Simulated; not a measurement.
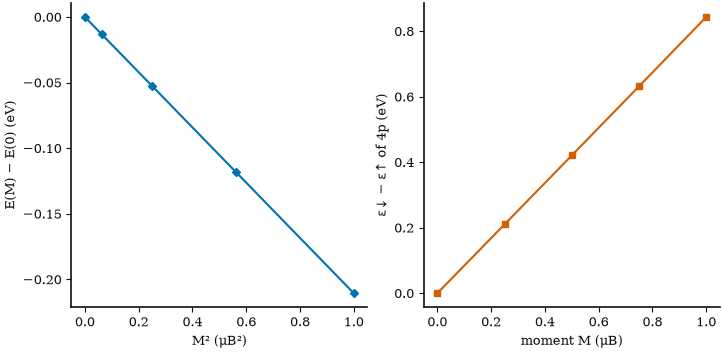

For Rb²⁺ in [Ar] 3d10 4s2 4p5, the spin moment of the 4p shell is fixed at a series of values. All numbers are computed, not measured: scalar-relativistic Kohn-Sham, LDA (Slater exchange, Perdew-Wang correlation), spin-polarised, spherical densities, point nucleus (the in-house radial solver). The plot shows the energy and the exchange splitting.

> What is the spin-polarisation energy, and which exchange integral follows?

The energy falls with the moment, to −0.211 eV at M = 1 μB, the largest moment run; with one electron or hole in the shell the exact energy would hardly depend on M, so most of the fall is the functional's fractional-spin error. A fit E = −I M²/4 gives an exchange integral I of about 0.84 eV, and the exchange splitting grows nearly in proportion to M, to 0.843 eV (0.84 eV per μB).

Time and hardware: 5 timed runs behind this took 0.22 to 0.23 s of wall time each (median 0.22 s), on one thread (processor not recorded).
